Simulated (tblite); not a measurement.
## Geometry relaxation, with input and output: C₄H₁₂N₂SSi₂ (part 1 of 3)

System: C₄H₁₂N₂SSi₂.
Method: GFN2-xTB geometry optimisation, gas phase (tblite 0.8.0).

It belongs to a series of runs on one base structure; here: H on Si replaced by N=CH2.

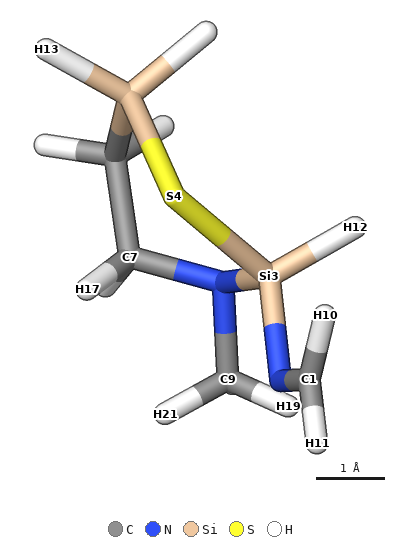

Figure 1. The structure as given in the input (stick view, seen at a tilt; atoms are numbered from 1 in the order of the input). Bond lengths as drawn: C–C 1.51 Å, C–H 1.08 to 1.12 Å, C–N 1.30 to 1.48 Å, C–Si 1.87 Å, H–Si 1.46 to 1.48 Å, N–Si 1.74 to 1.77 Å and S–Si 2.15 to 2.17 Å.

Results in brief

| quantity | value |
| --- | --- |
| outcome | converged |
| total energy | −742.6896 eV |
| hardware | 1 CPU thread, shared host |
| wall time | 2.5 s |
| peak memory | 0.18 GiB |

Input
```
{"job": {"kind": "relax", "xc": "GFN2-xTB", "basis": "xTB"}, "charge": 0, "multiplicity": 1}
C      3.030900    -1.839600     0.367200
N      1.741200    -1.859500     0.250400
Si     1.000100    -0.446900    -0.450600
S      1.518700     1.250700     0.794800
Si     0.022100     2.705600     0.298200
C     -1.579700     1.755500     0.140800
C     -1.427700     0.297000     0.518000
N     -0.769500    -0.499000    -0.483300
C     -1.139400    -1.903700    -0.204600
H      3.584000    -0.972000     0.034100
H      3.518400    -2.696600     0.801700
H      1.582700    -0.179100    -1.760600
H     -0.062500     3.796100     1.279000
H      0.376900     3.195800    -1.054700
H     -2.359400     2.195600     0.806800
H     -1.939300     1.845500    -0.905300
H     -0.991100     0.142600     1.530100
H     -2.469300    -0.103600     0.587200
H     -0.323000    -2.511200    -0.621400
H     -2.109200    -2.116700    -0.674300
H     -1.213900    -2.039600     0.900600
```

The first line tells a small driver script what to run in tblite; the rest is the geometry in Å.

Launched with:
```bash
OMP_NUM_THREADS=1 python <driver script> task.json out
```

What the program printed
```
step      E/eV     max force
  0    -741.83701    2.560
  1    -741.97991    2.584
  2    -742.07325    0.767
  3    -742.13681    0.627
  4    -742.21771    0.840
  5    -742.26828    0.655
  6    -742.33058    0.651
  7    -742.37419    0.637
  8    -742.41214    0.557
  9    -742.43840    0.431
 10    -742.46080    0.498
 11    -742.48302    0.463
 12    -742.50485    0.320
 13    -742.52199    0.230
 14    -742.53260    0.206
 15    -742.54127    0.225
 16    -742.55152    0.247
 17    -742.56056    0.189
 18    -742.56675    0.148
 19    -742.57087    0.123
 20    -742.57459    0.143
 21    -742.57831    0.142
 22    -742.58138    0.141
 23    -742.58357    0.111
 24    -742.58538    0.107
 25    -742.58744    0.130
 26    -742.58989    0.153
 27    -742.59258    0.141
 28    -742.59527    0.111
 29    -742.59808    0.131
 30    -742.60113    0.142
 31    -742.60422    0.133
 32    -742.60695    0.113
 33    -742.60928    0.093
 34    -742.61144    0.132
 35    -742.61366    0.138
 36    -742.61627    0.125
 37    -742.61941    0.133
 38    -742.62296    0.120
 39    -742.62646    0.149
 40    -742.62953    0.130
 41    -742.63158    0.175
 42    -742.63457    0.135
 43    -742.63710    0.096
 44    -742.64082    0.100
 45    -742.64226    0.101
 46    -742.64551    0.122
 47    -742.64802    0.134
 48    -742.65079    0.107
 49    -742.65261    0.096
 50    -742.65398    0.089
 51    -742.65527    0.087
 52    -742.65674    0.099
 53    -742.65805    0.103
 54    -742.65913    0.072
 55    -742.66003    0.069
 56    -742.66098    0.068
 57    -742.66201    0.066
 58    -742.66301    0.073
 59    -742.66379    0.076
 60    -742.66453    0.062
 61    -742.66531    0.057
 62    -742.66604    0.049
 63    -742.66657    0.045
 64    -742.66697    0.050
 65    -742.66738    0.051
 66    -742.66793    0.047
 67    -742.66861    0.052
 68    -742.66931    0.057
 69    -742.66987    0.046
 70    -742.67030    0.042
 71    -742.67069    0.044
 72    -742.67129    0.066
 73    -742.67202    0.073
 74    -742.67292    0.080
 75    -742.67379    0.084
 76    -742.67469    0.070
 77    -742.67569    0.076
 78    -742.67669    0.073
 79    -742.67734    0.040
 80    -742.67761    0.040
 81    -742.67774    0.031
 82    -742.67797    0.035
 83    -742.67819    0.025
 84    -742.67846    0.023
 85    -742.67856    0.025
 86    -742.67871    0.031
 87    -742.67886    0.025
 88    -742.67904    0.024
 89    -742.67915    0.022
 90    -742.67923    0.021
 91    -742.67931    0.018
 92    -742.67940    0.019
 93    -742.67948    0.020
 94    -742.67955    0.024
 95    -742.67960    0.018
 96    -742.67964    0.013
 97    -742.67968    0.015
 98    -742.67974    0.021
 99    -742.67981    0.028
100    -742.67987    0.021
101    -742.67993    0.014
102    -742.67999    0.017
103    -742.68006    0.019
104    -742.68014    0.031
105    -742.68020    0.030
106    -742.68028    0.026
107    -742.68037    0.022
108    -742.68052    0.031
109    -742.68068    0.031
110    -742.68085    0.033
111    -742.68100    0.032
112    -742.68114    0.027
113    -742.68127    0.024
114    -742.68138    0.020
115    -742.68147    0.018
116    -742.68153    0.018
117    -742.68160    0.017
118    -742.68170    0.022
119    -742.68181    0.022
120    -742.68190    0.020
121    -742.68197    0.019
122    -742.68202    0.015
123    -742.68206    0.017
124    -742.68211    0.016
125    -742.68217    0.015
126    -742.68221    0.014
127    -742.68225    0.012
128    -742.68228    0.016
129    -742.68234    0.018
130    -742.68240    0.019
131    -742.68249    0.022
132    -742.68257    0.022
133    -742.68265    0.021
134    -742.68271    0.015
135    -742.68276    0.015
136    -742.68279    0.014
137    -742.68282    0.013
138    -742.68285    0.013
139    -742.68289    0.017
140    -742.68295    0.022
141    -742.68302    0.025
142    -742.68309    0.022
143    -742.68316    0.016
144    -742.68320    0.014
145    -742.68324    0.016
146    -742.68327    0.015
147    -742.68331    0.015
148    -742.68336    0.016
149    -742.68342    0.020
150    -742.68351    0.024
151    -742.68363    0.027
152    -742.68378    0.036
153    -742.68396    0.039
154    -742.68417    0.037
155    -742.68441    0.048
156    -742.68473    0.053
157    -742.68505    0.044
158    -742.68535    0.035
159    -742.68556    0.038
160    -742.68574    0.033
161    -742.68589    0.032
162    -742.68607    0.034
163    -742.68621    0.029
164    -742.68638    0.034
165    -742.68652    0.030
166    -742.68664    0.036
167    -742.68676    0.030
168    -742.68691    0.035
169    -742.68705    0.033
170    -742.68716    0.028
171    -742.68723    0.019
172    -742.68727    0.013
173    -742.68732    0.016
174    -742.68736    0.017
175    -742.68742    0.021
176    -742.68747    0.020
177    -742.68753    0.018
178    -742.68759    0.030
179    -742.68767    0.041
180    -742.68780    0.046
181    -742.68798    0.041
182    -742.68819    0.033
183    -742.68839    0.028
184    -742.68855    0.031
185    -742.68869    0.033
186    -742.68873    0.044
187    -742.68889    0.019
188    -742.68897    0.015
189    -742.68905    0.015
190    -742.68911    0.018
191    -742.68919    0.019
192    -742.68927    0.017
193    -742.68934    0.017
194    -742.68939    0.016
195    -742.68944    0.014
196    -742.68950    0.016
197    -742.68954    0.014
198    -742.68956    0.009
```

Trajectory as extended XYZ (Å, eV, eV/Å), 23 of the 199 frames kept, from step=0 to step=198
```
21
Properties=species:S:1:pos:R:3:forces:R:3 step=0 energy=-741.83701
C     3.0309   -1.8396    0.3672   -2.5500  -0.0580  -0.2240
N     1.7412   -1.8595    0.2504    2.3760   0.2820   0.1600
Si    1.0001   -0.4469   -0.4506   -0.8490   0.8150  -0.1000
S     1.5187    1.2507    0.7948    0.3570   0.1650   0.2330
Si    0.0221    2.7056    0.2982    0.5090   0.4830  -0.5260
C    -1.5797    1.7555    0.1408   -0.7590   0.4270   0.0570
C    -1.4277    0.2970    0.5180   -1.5740  -0.1450   0.2240
N    -0.7695   -0.4990   -0.4833    1.2900  -1.1400   0.6810
C    -1.1394   -1.9037   -0.2046    0.2080   0.2590  -0.1610
H     3.5840   -0.9720    0.0341    0.4770  -0.1540   0.1190
H     3.5184   -2.6966    0.8017    0.1150  -0.0090   0.0360
H     1.5827   -0.1791   -1.7606   -0.2490  -0.0080  -0.0930
H    -0.0625    3.7961    1.2790    0.2280  -0.3160  -0.0580
H     0.3769    3.1958   -1.0547    0.0260   0.0390   0.3290
H    -2.3594    2.1956    0.8068    0.4380  -0.2620  -0.5280
H    -1.9393    1.8455   -0.9053    0.0180  -0.2480   0.6390
H    -0.9911    0.1426    1.5301   -0.0420   0.3690  -0.3350
H    -2.4693   -0.1036    0.5872    0.4190   0.0700  -0.0130
H    -0.3230   -2.5112   -0.6214   -0.8220  -0.2240   0.2280
H    -2.1092   -2.1167   -0.6743    0.2860  -0.0650   0.1230
H    -1.2139   -2.0396    0.9006    0.0990  -0.2810  -0.7890
21
Properties=species:S:1:pos:R:3:forces:R:3 step=9 energy=-742.43840
C     3.0373   -1.8110    0.3636    0.2660  -0.0450   0.0650
N     1.8026   -1.6991    0.2196   -0.0220   0.0580  -0.0020
Si    1.0077   -0.2929   -0.4192   -0.1240  -0.1960  -0.0030
S     1.6196    1.3663    0.8435   -0.1440  -0.1240  -0.2820
Si    0.0553    2.6943    0.2301   -0.0430   0.0990  -0.0710
C    -1.5990    1.7451    0.1105    0.1350  -0.0150  -0.0460
C    -1.5027    0.2820    0.5504    0.0690   0.0790  -0.0350
N    -0.6942   -0.5749   -0.3201    0.0140  -0.1120   0.4160
C    -1.1363   -1.9656   -0.2052   -0.0460   0.0940  -0.0080
H     3.7595   -1.0441    0.0827    0.0980   0.0090   0.0040
H     3.4504   -2.7117    0.8013   -0.0310  -0.1240   0.0380
H     1.4395   -0.1264   -1.8106   -0.1720   0.2250   0.0770
H     0.0435    3.7043    1.2851   -0.0110  -0.0420  -0.0420
H     0.4308    3.2656   -1.0702   -0.0510  -0.0600   0.1160
H    -2.3333    2.2240    0.7653    0.0660  -0.0310  -0.0810
H    -2.0007    1.8038   -0.9018    0.0390  -0.0660  -0.0170
H    -1.1014    0.2816    1.5801   -0.1690  -0.1550  -0.0960
H    -2.5129   -0.1430    0.5658    0.0580   0.0260   0.0610
H    -0.4313   -2.6627   -0.6634   -0.0240   0.3630   0.0150
H    -2.1071   -2.0739   -0.7082    0.1410   0.0320   0.1440
H    -1.2362   -2.2448    0.8548   -0.0490  -0.0150  -0.2550
21
Properties=species:S:1:pos:R:3:forces:R:3 step=18 energy=-742.56675
C     3.1116   -1.8308    0.3797    0.0350  -0.0470  -0.0210
N     1.8874   -1.6701    0.1885   -0.0130  -0.0250  -0.0970
Si    1.0028   -0.3110   -0.4134   -0.0640   0.0360   0.0670
S     1.6432    1.3831    0.7567    0.0230   0.0530   0.0140
Si    0.0605    2.7003    0.1952   -0.0090  -0.0190   0.0170
C    -1.5794    1.7242    0.0867    0.0460   0.0390   0.0040
C    -1.5302    0.2838    0.6063    0.0780   0.0640   0.0050
N    -0.6647   -0.6090   -0.1435   -0.0390   0.0320   0.0190
C    -1.1538   -1.9689   -0.1930    0.0260   0.0270  -0.0230
H     3.8960   -1.1176    0.1262   -0.0160   0.0970  -0.0400
H     3.4523   -2.7564    0.8310   -0.0110  -0.0950   0.0650
H     1.2607    0.0218   -1.8163   -0.0230  -0.0640   0.0120
H     0.0601    3.6743    1.2839   -0.0460  -0.0200  -0.0760
H     0.4205    3.3050   -1.0924   -0.0940  -0.0390   0.0870
H    -2.3172    2.2431    0.7017   -0.0420   0.0240  -0.0550
H    -1.9687    1.7309   -0.9332    0.0840  -0.0500  -0.0020
H    -1.2164    0.3089    1.6605   -0.0990  -0.0090   0.0260
H    -2.5467   -0.1311    0.5562    0.1250   0.0290   0.0730
H    -0.4223   -2.5689   -0.7263   -0.0990  -0.0660   0.0190
H    -2.1178   -2.0116   -0.7145    0.1150   0.0250   0.0030
H    -1.2868   -2.3829    0.8142    0.0230   0.0100  -0.0950
21
Properties=species:S:1:pos:R:3:forces:R:3 step=27 energy=-742.59258
C     3.1251   -1.8468    0.3670   -0.0320  -0.0140   0.0050
N     1.9061   -1.6878    0.1428   -0.0450   0.0220   0.0340
Si    1.0147   -0.3104   -0.3943   -0.1310   0.0510  -0.0020
S     1.6749    1.4000    0.7438   -0.0280   0.0680   0.0010
Si    0.0617    2.6956    0.2110    0.0060   0.0190   0.0080
C    -1.5656    1.7127    0.0857    0.0530   0.0140  -0.0090
C    -1.5242    0.2894    0.6502    0.0220   0.0480  -0.0150
N    -0.6400   -0.6082   -0.0728   -0.0910   0.0110   0.0450
C    -1.1493   -1.9541   -0.2007   -0.0020   0.0060   0.0280
H     3.9072   -1.1217    0.1373    0.0090   0.0210   0.0160
H     3.4423   -2.7753    0.8309    0.0780  -0.0670  -0.0250
H     1.2041    0.0095   -1.8070    0.0570  -0.0120  -0.0750
H     0.0262    3.6918    1.2754    0.0140  -0.0380  -0.0010
H     0.3597    3.3048   -1.0863    0.0110  -0.0010   0.0260
H    -2.3387    2.2606    0.6287   -0.0160  -0.0580  -0.0310
H    -1.8887    1.6727   -0.9565    0.0210  -0.0640   0.0160
H    -1.2518    0.3303    1.7164    0.0200   0.0200  -0.0530
H    -2.5385   -0.1238    0.5867    0.0660  -0.0470   0.0310
H    -0.4340   -2.5584   -0.7496    0.0040   0.0320   0.0010
H    -2.1033   -1.9572   -0.7390    0.0460   0.0350   0.0220
H    -1.2969   -2.4065    0.7845   -0.0590  -0.0440  -0.0240
21
Properties=species:S:1:pos:R:3:forces:R:3 step=36 energy=-742.61627
C     3.1133   -1.8576    0.3537    0.0390   0.0060  -0.0110
N     1.8973   -1.6782    0.1367   -0.0020  -0.1060  -0.0150
Si    1.0139   -0.2906   -0.3814   -0.0960  -0.0540   0.0480
S     1.6886    1.4411    0.7084   -0.0140   0.0680   0.0000
Si    0.0410    2.7137    0.2268    0.0310   0.0020  -0.0110
C    -1.5470    1.6786    0.0604    0.0310   0.0200  -0.0130
C    -1.5017    0.2974    0.7175   -0.0310   0.0540   0.0050
N    -0.6053   -0.6228    0.0501   -0.0670  -0.0040   0.1050
C    -1.1577   -1.9319   -0.1976    0.0130   0.0020  -0.0280
H     3.8923   -1.1158    0.1784    0.0590   0.0530   0.0140
H     3.4423   -2.8160    0.7451   -0.0030  -0.0400   0.0000
H     1.1912   -0.0367   -1.8135    0.0130   0.0330   0.0030
H    -0.0028    3.6956    1.3034   -0.0100  -0.0570  -0.0040
H     0.3100    3.3292   -1.0722    0.0270   0.0630   0.0110
H    -2.3828    2.2313    0.4922   -0.0110  -0.0250  -0.0490
H    -1.7628    1.5412   -1.0011   -0.0720  -0.0070   0.0120
H    -1.2417    0.4052    1.7810    0.0690  -0.0030  -0.0520
H    -2.5062   -0.1373    0.6716   -0.0010  -0.0060   0.0470
H    -0.4340   -2.5057   -0.7635    0.0100  -0.0810  -0.0340
H    -2.0845   -1.8542   -0.7737    0.0020  -0.0060  -0.0390
H    -1.3724   -2.4696    0.7317    0.0110   0.0880   0.0110
21
Properties=species:S:1:pos:R:3:forces:R:3 step=45 energy=-742.64226
C     3.1175   -1.8790    0.3320    0.0230   0.0240   0.0190
N     1.8995   -1.7184    0.1097    0.0140  -0.0610   0.0200
Si    1.0098   -0.3081   -0.3335    0.0090  -0.0300  -0.0260
S     1.6865    1.4758    0.6575   -0.0070   0.0610   0.0620
Si    0.0085    2.7296    0.2060    0.0130  -0.0380   0.0170
C    -1.5450    1.6401    0.0085    0.0170   0.0040  -0.0150
C    -1.4728    0.3169    0.7840   -0.0070   0.0360  -0.0350
N    -0.5865   -0.6461    0.1633   -0.0030   0.0180   0.0350
C    -1.1769   -1.9103   -0.2044   -0.0010   0.0520  -0.0030
H     3.8672   -1.0908    0.2521    0.0590   0.0140   0.0310
H     3.4753   -2.8606    0.6322   -0.0080  -0.0070  -0.0220
H     1.1957   -0.0631   -1.7645   -0.0450   0.0130  -0.0890
H    -0.0564    3.6409    1.3434   -0.0500  -0.0430  -0.0240
H     0.2959    3.4359   -1.0434   -0.0400  -0.0090   0.0280
H    -2.4330    2.1880    0.3290    0.0580   0.0020   0.0370
H    -1.6963    1.4019   -1.0465    0.0040  -0.0030  -0.0120
H    -1.1589    0.5140    1.8191    0.0370  -0.0020  -0.0700
H    -2.4732   -0.1261    0.8272    0.0270  -0.0150   0.0060
H    -0.4453   -2.4884   -0.7597    0.0150  -0.0340   0.0640
H    -2.0512   -1.7616   -0.8442   -0.0620   0.0020   0.0220
H    -1.4696   -2.4737    0.6863   -0.0520   0.0170  -0.0470
```

Hardware: one thread of Arm Neoverse V1. The machine was shared with other jobs.
